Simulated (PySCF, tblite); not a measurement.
**C6H4BrClOS: geometry, infrared bands and NMR shifts**

Aim: predict the infrared bands and NMR shifts of C6H4BrClOS (`Cc1cc(C(=O)Cl)sc1Br`).

Programs: tblite 0.8.0 and PySCF 2.14.0, with density-fitted response routines of our own. Each step states its level of theory. These are calculated values for one molecule in the gas phase, unless marked as measured. Atoms are numbered from 0 throughout.

## Step 1: The molecule as given

14 atoms, charge 0, multiplicity 1; geometry from: force field or distance geometry start.

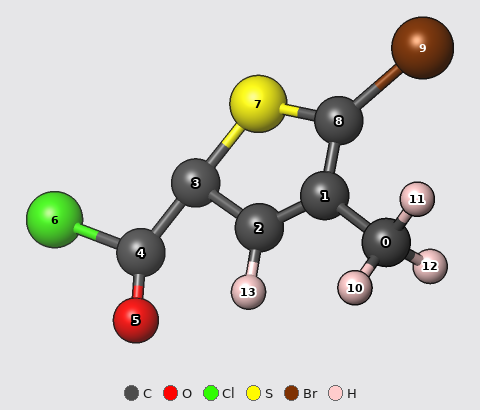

As it starts; carbon dark grey, oxygen red, chlorine green, sulfur yellow, bromine brown, hydrogen pink, atoms numbered.

## Step 2: Optimising the geometry with GFN2-xTB

Job settings and geometry (Å):

```
{"job": {"kind": "relax", "xc": "GFN2-xTB", "basis": "xTB"}, "charge": 0, "multiplicity": 1}
C     -1.959000    -0.521800    -0.673000
C     -0.773200     0.217500    -0.009100
C      0.449300    -0.235700    -0.057300
C      1.664000     0.479400     0.563100
C      2.672000    -0.547300     0.136100
O      2.731500    -1.565300    -0.482400
Cl     4.313500    -0.000800     0.742300
S      0.521900     1.636100     1.080800
C     -1.000500     1.339300     0.642900
Br    -2.544500     2.388600     1.025900
H     -1.588500    -1.054300    -1.553700
H     -2.717300     0.244400    -0.940600
H     -2.397800    -1.176900     0.107000
H      0.628100    -1.203600    -0.604100
```

Run with:

```
OMP_NUM_THREADS=1 python probes_run.py task.json out
```

The driver reads the jobs from task.json and runs them one after another.

What it wrote:

```text
step      E/eV     max force
  0    -834.20131    9.997
  1    -836.39265    4.442
  2    -837.22429    3.738
  3    -837.50497    2.048
  4    -837.71166    1.492
  5    -837.90983    1.128
  6    -837.98920    0.947
  7    -838.07643    1.052
  8    -838.13269    0.859
  9    -838.22589    0.918
 10    -838.31354    0.915
 11    -838.39617    0.909
 12    -838.46624    0.970
 13    -838.52847    0.976
 14    -838.59014    0.831
 15    -838.62477    0.462
 16    -838.64647    0.321
 17    -838.65889    0.257
 18    -838.66681    0.304
 19    -838.67381    0.286
 20    -838.67958    0.243
 21    -838.68547    0.250
 22    -838.69234    0.250
 23    -838.70027    0.269
 24    -838.70768    0.233
 25    -838.71426    0.255
 26    -838.71856    0.171
 27    -838.72100    0.153
 28    -838.72236    0.120
 29    -838.72338    0.109
 30    -838.72424    0.106
 31    -838.72496    0.080
 32    -838.72536    0.048
 33    -838.72552    0.026
 34    -838.72559    0.024
 35    -838.72565    0.022
 36    -838.72570    0.019
 37    -838.72575    0.019
 38    -838.72578    0.017
 39    -838.72580    0.014
 40    -838.72582    0.007
```

Relaxation path: (not every step is listed)

| step | energy from step 0 (eV) | largest force (eV/Å) |
| --- | --- | --- |
| 0 | 0.0000 | 9.9969 |
| 1 | -2.1913 | 4.4420 |
| 2 | -3.0230 | 3.7376 |
| 3 | -3.3037 | 2.0482 |
| 4 | -3.5104 | 1.4921 |
| 5 | -3.7085 | 1.1278 |
| 6 | -3.7879 | 0.9466 |
| 7 | -3.8751 | 1.0515 |
| 8 | -3.9314 | 0.8589 |
| 10 | -4.1122 | 0.9146 |
| 12 | -4.2649 | 0.9695 |
| 14 | -4.3888 | 0.8305 |
| 16 | -4.4452 | 0.3205 |
| 18 | -4.4655 | 0.3043 |
| 20 | -4.4783 | 0.2431 |
| 22 | -4.4910 | 0.2498 |
| 24 | -4.5064 | 0.2334 |
| 26 | -4.5172 | 0.1710 |
| 28 | -4.5210 | 0.1195 |
| 30 | -4.5229 | 0.1055 |
| 32 | -4.5240 | 0.0480 |
| 34 | -4.5243 | 0.0236 |
| 35 | -4.5243 | 0.0220 |
| 36 | -4.5244 | 0.0190 |
| 37 | -4.5244 | 0.0192 |
| 38 | -4.5245 | 0.0173 |
| 39 | -4.5245 | 0.0136 |
| 40 | -4.5245 | 0.0071 |

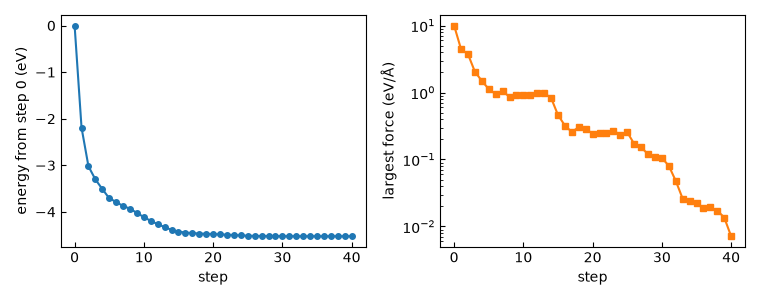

Energy and largest force along the relaxation.

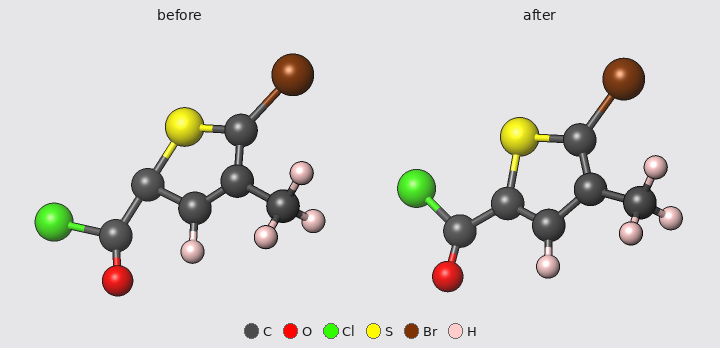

Before and after, at one scale.

Distances of close pairs at the start and the end, largest changes first:

| bond | before (Å) | after (Å) | change (Å) |
| --- | --- | --- | --- |
| C2–C3 | 1.540 | 1.378 | -0.162 |
| S7–C8 | 1.612 | 1.724 | +0.112 |
| C1–C2 | 1.305 | 1.404 | +0.099 |
| C3–C4 | 1.501 | 1.437 | -0.064 |
| C1–C8 | 1.317 | 1.376 | +0.059 |
| C0–C1 | 1.547 | 1.490 | -0.057 |
| C4–Cl6 | 1.833 | 1.781 | -0.052 |
| C2–H13 | 1.126 | 1.075 | -0.051 |

The final coordinates are the input of the step that follows.

## Step 3: Vibrational analysis with GFN2-xTB

Job settings and geometry (Å):

```
{"job": {"kind": "ir", "xc": "GFN2-xTB", "basis": "xTB"}, "charge": 0, "multiplicity": 1}
C     -2.159905    -0.436128    -0.645072
C     -0.853398     0.056956    -0.125914
C      0.377267    -0.595874    -0.300588
C      1.440964     0.055219     0.286530
C      2.810049    -0.380645     0.260135
O      3.254631    -1.357039    -0.256007
Cl     3.881889     0.745468     1.129382
S      0.945559     1.509765     1.083091
C     -0.683353     1.209002     0.606896
Br    -2.034815     2.409617     1.094452
H     -2.010987    -0.993217    -1.566303
H     -2.838953     0.392835    -0.831654
H     -2.626465    -1.098863     0.084054
H      0.496839    -1.517568    -0.841168
```

What it wrote:

```text
mode    cm-1     km/mol
  1      31.4      1.21
  2      50.0      1.58
  3      77.4      3.04
  4      89.1      1.44
  5     175.0      0.10
  6     179.4      0.13
  7     240.0      4.32
  8     260.4      0.83
  9     281.6      0.20
 10     397.5      5.13
 11     421.2      0.40
 12     426.0      6.80
 13     500.1      6.31
 14     549.3      1.47
 15     561.6      1.19
 16     623.8      9.81
 17     659.2     61.94
 18     804.5     82.58
 19     832.0      9.57
 20     927.3      1.60
 21     997.0      4.93
 22    1029.4     28.29
 23    1034.6     23.99
 24    1129.2    111.02
 25    1186.3     76.39
 26    1378.8    186.01
 27    1401.7     22.08
 28    1417.1    184.66
 29    1464.2     16.70
 30    1468.6     24.12
 31    1533.8      8.44
 32    1788.5    571.00
 33    3004.7      5.63
 34    3041.3     13.56
 35    3050.2      7.80
 36    3140.0      0.03
```

Which atoms move in the most intense modes:

| cm⁻¹ | km/mol | atoms |
| --- | --- | --- |
| 659 | 61.9 | C2 25 %, C4 20 %, S7 18 %, C3 15 % |
| 804 | 82.6 | C4 44 %, C3 20 %, S7 11 %, C2 10 % |
| 1029 | 28.3 | H12 27 %, C0 19 %, H11 17 %, C8 16 % |
| 1129 | 111.0 | H13 50 %, C3 14 % |
| 1186 | 76.4 | C3 56 %, H13 21 % |
| 1379 | 186.0 | C1 52 %, C2 25 %, C8 12 % |
| 1417 | 184.7 | C3 38 %, C1 25 %, C2 15 % |
| 1788 | 571.0 | C4 61 %, O5 38 % |

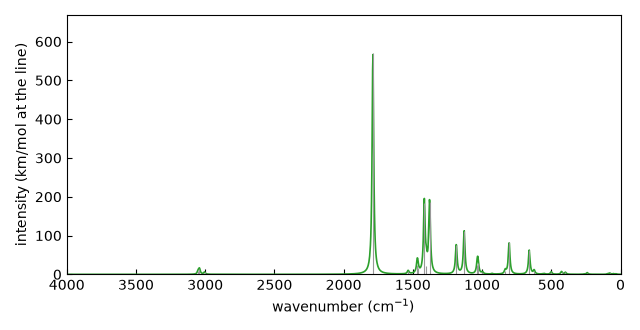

The infrared spectrum from these modes, unscaled. Lines are broadened to a width of 14 cm⁻¹ (Lorentzian).

## Step 4: NMR shieldings: PBE0/pcSseg-1

The job, as its differences from that of step 3:

```diff
@@ -1,2 +1,2 @@
-{"job": {"kind": "ir", "xc": "GFN2-xTB", "basis": "xTB"}, "charge": 0, "multiplicity": 1}
+{"job": {"kind": "nmr", "xc": "PBE0", "basis": "pcSseg-1"}, "charge": 0, "multiplicity": 1}
 C     -2.159905    -0.436128    -0.645072
```

Method: GIAO PBE0/pcSseg-1 NMR shielding, non-relativistic, gas phase.

What it wrote:

```text
coarse grid: 66112 points
cycle   1  E = -3737.3722552963  dE =  7.811e-01  |g| = 1.094e+00  |ddm| = 4.378e+00
cycle   2  E = -3736.7078480966  dE =  6.644e-01  |g| = 2.037e+00  |ddm| = 3.092e+00
cycle   3  E = -3737.4999481894  dE = -7.921e-01  |g| = 4.120e-01  |ddm| = 2.679e+00
cycle   4  E = -3737.5297938756  dE = -2.985e-02  |g| = 1.245e-01  |ddm| = 5.328e-01
cycle   5  E = -3737.5325487556  dE = -2.755e-03  |g| = 4.329e-02  |ddm| = 1.748e-01
cycle   6  E = -3737.5329744213  dE = -4.257e-04  |g| = 1.568e-02  |ddm| = 6.417e-02
cycle   7  E = -3737.5330288336  dE = -5.441e-05  |g| = 4.850e-03  |ddm| = 1.930e-02
cycle   8  E = -3737.5330341755  dE = -5.342e-06  |g| = 1.698e-03  |ddm| = 6.852e-03
final grid: 136512 points
cycle   9  E = -3737.5330564463  dE =  2.327e-06  |g| = 3.486e-03  |ddm| = 6.486e-03
cycle  10  E = -3737.5330448284  dE =  1.162e-05  |g| = 7.559e-03  |ddm| = 1.218e-02
cycle  11  E = -3737.5330595379  dE = -1.471e-05  |g| = 3.752e-04  |ddm| = 8.434e-03
cycle  12  E = -3737.5330595719  dE = -3.401e-08  |g| = 5.889e-05  |ddm| = 5.198e-04
cycle  13  E = -3737.5330595728  dE = -8.504e-10  |g| = 1.532e-05  |ddm| = 8.183e-05
converged SCF energy = -3737.5330595728

GIAO shielding tensors (ppm)
atom      isotropic    diamagn.    paramagn.     s11        s22        s33       span
  0 C      169.664     243.270     -73.606    158.960    162.292    187.740     28.780
  1 C       39.970     258.155    -218.185    -31.742     18.425    133.227    164.969
  2 C       44.626     250.791    -206.165    -30.713     18.210    146.379    177.092
  3 C       42.204     268.252    -226.048    -19.332     46.657     99.286    118.619
  4 C       21.584     241.497    -219.913    -79.233     52.736     91.249    170.482
  5 O     -198.137     397.100    -595.237   -552.383   -296.516    254.488    806.871
  6 Cl     506.118    1144.865    -638.748    177.941    374.071    966.341    788.400
  7 S      220.375    1054.690    -834.316     54.338    262.021    344.765    290.427
  8 C       32.165     259.156    -226.991    -46.562     50.129     92.927    139.489
  9 Br    2069.737    3120.329   -1050.592   1425.071   2042.144   2741.996   1316.924
 10 H       29.270      28.135       1.135     23.446     28.036     36.328     12.882
 11 H       29.035      27.776       1.259     22.584     31.542     32.980     10.395
 12 H       29.315      27.006       2.308     25.545     26.078     36.321     10.776
 13 H       23.862      33.351      -9.489     20.206     24.342     27.038      6.831
```

Run time: 2.1 min. Hardware: 1 thread, shared host.

Shifts follow as δ = σ(reference) − σ, with reference shieldings (ppm) from runs at the same level and on the same kind of geometry: 1H TMS 31.72, 13C TMS 186.9, 17O H2O 336.1, 33S CS2 504, 35Cl HCl 950, 79Br HBr 2622. The references are single molecules in the gas phase, so shifts against H2O, NH3, PH3, H3PO4 or CFCl3 are not on the usual liquid scales and can be off by tens of ppm. Atoms listed in one row are averaged.

| atoms | environment | σ (ppm) | δ (ppm) | δ scaled to CDCl3 |
| --- | --- | --- | --- | --- |
| C4 | carbonyl carbon | 21.6 | 165.3 | 159.5 |
| C8 | aromatic carbon bearing bromine | 32.2 | 154.8 | 129.9 |
| C1 | substituted aromatic carbon | 40.0 | 147.0 | 141.5 |
| C3 | substituted aromatic carbon next to the ring sulfur | 42.2 | 144.7 | 134.9 |
| C2 | aromatic CH | 44.6 | 142.3 | 137.0 |
| C0 | methyl carbon on an aromatic ring | 169.7 | 17.3 | 14.9 |
| H13 | hydrogen on an aromatic CH | 23.86 | 7.86 | 7.51 |
| H10, H11, H12 | hydrogen on a methyl carbon on an aromatic ring | 29.21 | 2.51 | 2.47 |
| O5 | carbonyl oxygen | -198.1 | 534.2 | – |
| Cl6 | chlorine bonded to C | 506 | 444 | – |
| S7 | aromatic ring sulfur | 220 | 283 | – |
| Br9 | bromine bonded to C | 2070 | 552 | – |

The scaled column applies a straight-line fit of computed shieldings to shifts measured in CDCl3, with any fitted terms for Cl, Br or S neighbours (root-mean-square error 0.16 ppm for H, 1.9 ppm for C).

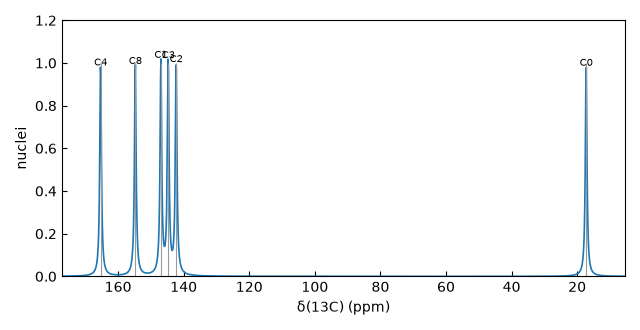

13C lines at the computed shifts, without couplings. Lines are broadened to a width of 0.59 ppm (Lorentzian).

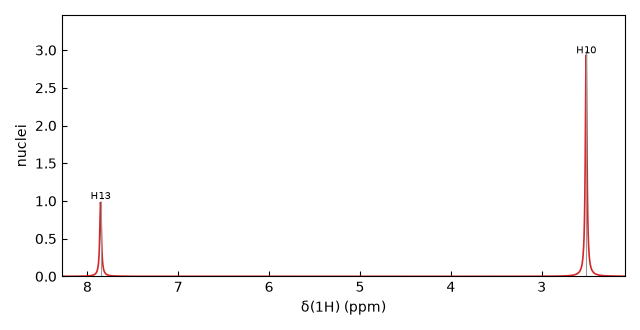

1H lines at the computed shifts, without couplings. Lines are broadened to a width of 0.02 ppm (Lorentzian).

The run also stored atomic charges by several schemes (e):

| atoms | Mulliken | IAO | Hirshfeld | ESP fit |
| --- | --- | --- | --- | --- |
| C0 | -0.07 | -0.43 | -0.12 | -0.49 |
| C1 | -0.11 | -0.01 | -0.01 | 0.28 |
| C2 | 0.07 | -0.13 | -0.04 | -0.16 |
| C3 | -0.45 | -0.22 | -0.06 | -0.12 |
| C4 | 0.40 | 0.35 | 0.16 | 0.43 |
| O5 | -0.30 | -0.36 | -0.21 | -0.36 |
| Cl6 | -0.14 | -0.10 | -0.06 | -0.12 |
| S7 | 0.51 | 0.40 | 0.12 | 0.11 |
| C8 | -0.39 | -0.24 | -0.03 | -0.29 |
| Br9 | -0.03 | 0.08 | 0.04 | 0.09 |

Hirshfeld charges:

C0 -0.12; C1 -0.01; C2 -0.04; C3 -0.06; C4 0.16; O5 -0.21; Cl6 -0.06; S7 0.12; C8 -0.03; Br9 0.04; H10 0.05; H11 0.04; H12 0.05; H13 0.07

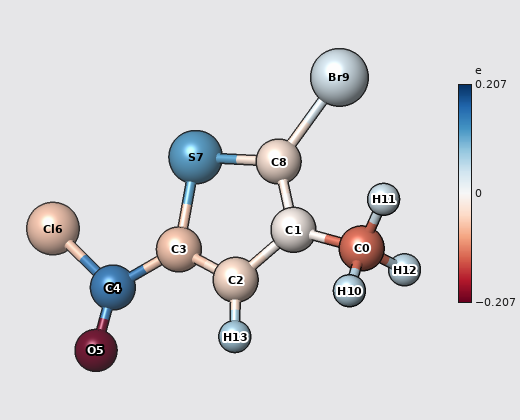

Hirshfeld charges, as colours on the atoms.

Mayer bond orders: C0–C1 1.10, C1–C2 1.30, C2–C3 1.45, C3–C4 0.99, C4–O5 2.06, C4–Cl6 0.95, C3–S7 1.09, S7–C8 1.15, C8–Br9 1.10, C8–C1 1.36.

Ring of atoms C1, C2, C3, S7, C8: NICS(0) -10.9, NICS(1) -10.0, NICS(1)zz -20.1 ppm (means of both faces).

## Step 5: Outcome

```
                                                              quantity                                        value
                             strongest single infrared mode (GFN2-xTB)                        1788 cm⁻¹, 571 km/mol
                                          zero-point energy (GFN2-xTB)                                51.7 kcal/mol
                                13C shifts against TMS (PBE0/pcSseg-1)  165.3, 154.8, 147.0, 144.7, 142.3, 17.3 ppm
1H shifts against TMS (PBE0/pcSseg-1, means over atoms taken as alike)                               7.86, 2.51 ppm
                                17O shifts against H2O (PBE0/pcSseg-1)                                    534.2 ppm
                               35Cl shifts against HCl (PBE0/pcSseg-1)                                      444 ppm
                                33S shifts against CS2 (PBE0/pcSseg-1)                                      283 ppm
                               79Br shifts against HBr (PBE0/pcSseg-1)                                      552 ppm
```

Over 40 steps the energy fell by 4.525 eV; of the close pairs, C2–C3 changed most, 1.540 to 1.378 Å. All 36 modes are real, so the xTB geometry is a minimum. The strongest single mode, at 1788 cm⁻¹, moves mainly C4 and O5. Unscaled tight-binding wavenumbers are off by several per cent, some by more. Its intensities can rank the bands wrongly. C8 stands next to heavy halogen, whose spin-orbit shielding this run leaves out, so the computed shift lies too far downfield, most of all for carbon beside Br or I. At PBE0/pcSseg-1: Shielding is most anisotropic at Br9 (span 1317 ppm, paramagnetic term -1051 ppm). NICS(1)zz of -20 ppm above the planar ring from C1 marks a diatropic (aromatic) ring current. Spin-orbit coupling is left out, which matters for shieldings and couplings at and beside the heavy atoms.
